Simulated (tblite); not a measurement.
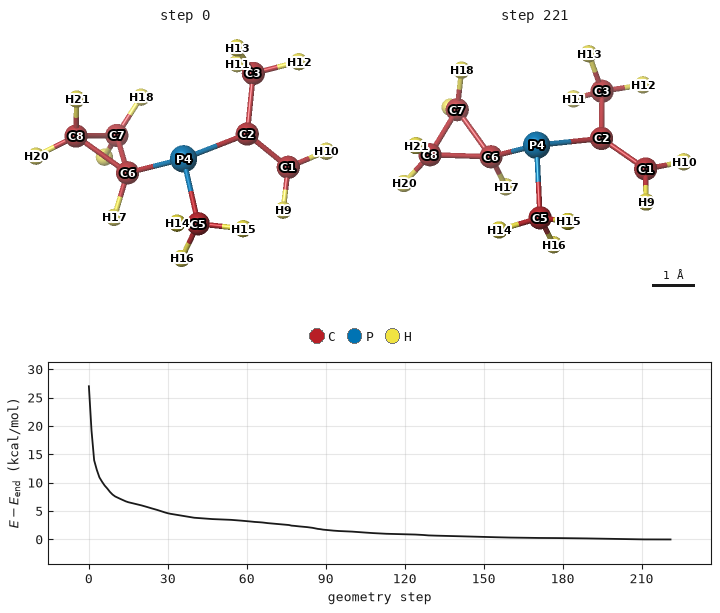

First and last geometry of a relaxation of C₇H₁₃P, with the history of the run. The picture is a ball-and-stick view, seen at a tilt.

Theory: GFN2-xTB geometry optimisation, gas phase (tblite). 

Read the history and describe the run.

Answer. It converged. The energy falls by 27.0 kcal/mol in 221 geometry steps. The largest move after the best rigid fit is that of an H atom, 1.53 Å. Largest moves by element: H 1.53 Å, C 0.85 Å, P 0.37 Å. Among the contacts that change: C–H 1.141 → 1.088 Å, C–C 1.536 → 1.493 Å, C–H 1.114 → 1.080 Å, C–C 1.515 → 1.499 Å. Among the angles between lasting bonds that change: C–P–C 113.7° → 97.7°, C–P–C 107.6° → 96.8°, C–C–H 108.8° → 117.3°. Among other motions, torsion angles change about C–P by about 35°. Cost: 1.8 s on 1 thread of Arm Neoverse V1, on a shared host.
